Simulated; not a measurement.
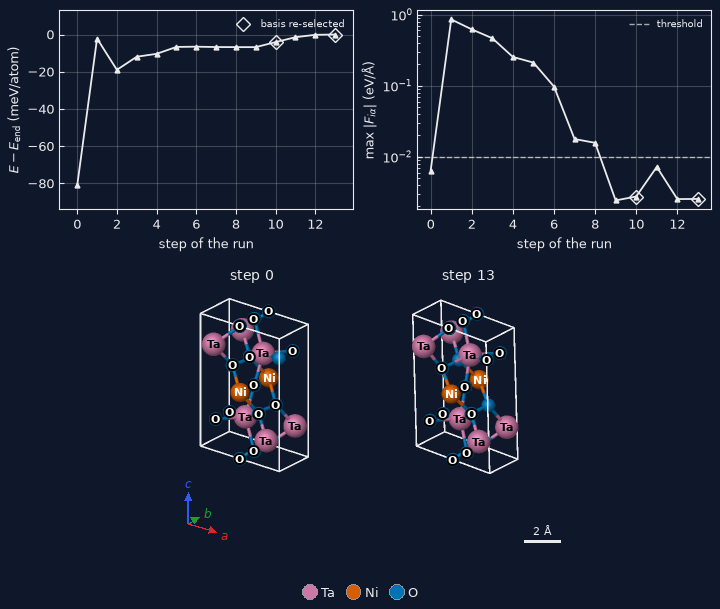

First and last geometry of a relaxation of crystalline Ta$_{4}$NiO$_{11}$ (a generated structure, set up in P2/m), with the history of the run. The picture is a ball-and-stick view of the cell of the calculation, seen slightly off an axis.

The run lets cell and atoms move.

Level of theory: Kohn-Sham DFT of a periodic cell, PBE, built-in PAW.

The input:
```yaml
crystal:
  lattice:
    - [4.77089, 0.0, 0.00513]
    - [0.0, 5.82454, 0.0]
    - [-1.98628, 0.0, 7.25051]
  atoms:
    - { symbol: Ta, position: [0.61339, 0.5, 0.76042] }
    - { symbol: Ta, position: [0.38661, 0.5, 0.23958] }
    - { symbol: Ta, position: [0.16615, 0.0, 0.79875] }
    - { symbol: Ta, position: [0.83385, 0.0, 0.20125] }
    - { symbol: Ni, position: [0.5, 0.0, 0.5], spin: 1.0 }
    - { symbol: O, position: [0.33278, 0.79913, 0.65053] }
    - { symbol: O, position: [0.66722, 0.79913, 0.34947] }
    - { symbol: O, position: [0.90047, 0.25786, 0.80718] }
    - { symbol: O, position: [0.09953, 0.25786, 0.19282] }
    - { symbol: O, position: [0.66722, 0.20087, 0.34947] }
    - { symbol: O, position: [0.33278, 0.20087, 0.65053] }
    - { symbol: O, position: [0.09953, 0.74214, 0.19282] }
    - { symbol: O, position: [0.90047, 0.74214, 0.80718] }
    - { symbol: O, position: [0.5, 0.5, 0.0] }
    - { symbol: O, position: [0.5, 0.0, 0.0] }
    - { symbol: O, position: [0.5, 0.5, 0.5] }
hamiltonian:
  xc: pbe
  pseudopotentials: { kind: paw }
magnetization:
  spin_polarized: true
kpoints:
  mp_grid: { grid: [4, 4, 3] }
scf:
  occupations: { method: fermi_dirac, width: 0.05 }
output:
  forces: true
  stress: true
  eigenvalues: true
  write_density: true
  write_potential: true
  elf: true
  volumetric_format: npy
relax:
  f_tol: 0.01
  max_steps: 40
  cell: { stress_tol: 0.05, p_target: 20.0 }
```

Command:
```bash
dft run input.yaml --threads 8 --pin off --max-ram 20480MiB --backend cpu --events-out ev --progress --plain --runs-dir out
```

> Read the history and describe the run.

It converged. After 11 accepted moves (13 points after the start) the energy has risen by 81.0 meV per atom. With the target pressure of 20 GPa, the enthalpy E + pV changes by −94.0 meV per atom. Largest force component: 0.0064 eV/Å at the start, 0.0026 eV/Å at the end. The pressure goes from 0.01 to 20.00 GPa. At 2 points the geometry stayed and the basis and grid were re-selected for the new cell (energy shift of 2.7 meV per atom at most each time). The largest moves relative to the cell, 0.15 Å, are those of Ta and O atoms. Largest moves by element: O 0.15 Å, Ta 0.15 Å. Ni stays in place. Cell: a 4.771 → 4.484 Å (−6.0 %), b 5.825 → 5.694 Å (−2.2 %), c 7.518 → 7.446 Å (−1.0 %), β 105.3° → 109.6°. Volume −11.1 %. Some distances before and after: Ni–Ta 3.375 → 2.936 Å, O–Ta 2.220 → 2.122 Å, O–Ta 1.977 → 1.893 Å, O–Ta 2.012 → 1.944 Å. Bond angles that change, for instance: O–Ta–O 148.9° → 159.4°, Ta–O–Ta 168.0° → 159.9°, O–Ta–O 112.8° → 104.9°. The space group stays P2/m (No. 10). The program noted that the starting moments weren't kept. The run took 73 s on 8 threads of INTEL(R) XEON(R) PLATINUM 8581C CPU @ 2.30GHz (Emerald Rapids), with other jobs on the host, peak memory 1.5 GiB.

| step | E − E(0), meV/atom | largest force component, eV/Å | pressure, GPa | volume, Å³/atom | note |
| --- | --- | --- | --- | --- | --- |
| 0 | 0.00 | 0.0064 | 0.01 | 12.596 |  |
| 1 | 78.84 | 0.8578 | 24.99 | 11.335 |  |
| 2 | 62.03 | 0.6215 | 20.50 | 11.377 |  |
| 3 | 69.07 | 0.4662 | 19.64 | 11.292 |  |
| 4 | 70.63 | 0.2545 | 19.63 | 11.268 |  |
| 5 | 74.34 | 0.2115 | 19.99 | 11.230 |  |
| 6 | 74.47 | 0.0974 | 20.07 | 11.225 |  |
| 7 | 74.28 | 0.0178 | 20.00 | 11.227 |  |
| 8 | 74.24 | 0.0157 | 20.00 | 11.227 |  |
| 9 | 74.22 | 0.0024 | 20.00 | 11.227 |  |
| 10 | 76.93 | 0.0028 | 19.50 | 11.227 | same geometry, new basis |
| 11 | 79.56 | 0.0072 | 19.85 | 11.205 |  |
| 12 | 80.85 | 0.0025 | 20.01 | 11.194 |  |
| 13 | 81.01 | 0.0026 | 20.00 | 11.194 | same geometry, new basis |

Limits of the set-up: only the magnetic order of this start and cell was tried (total moment 0.0 μB per cell).
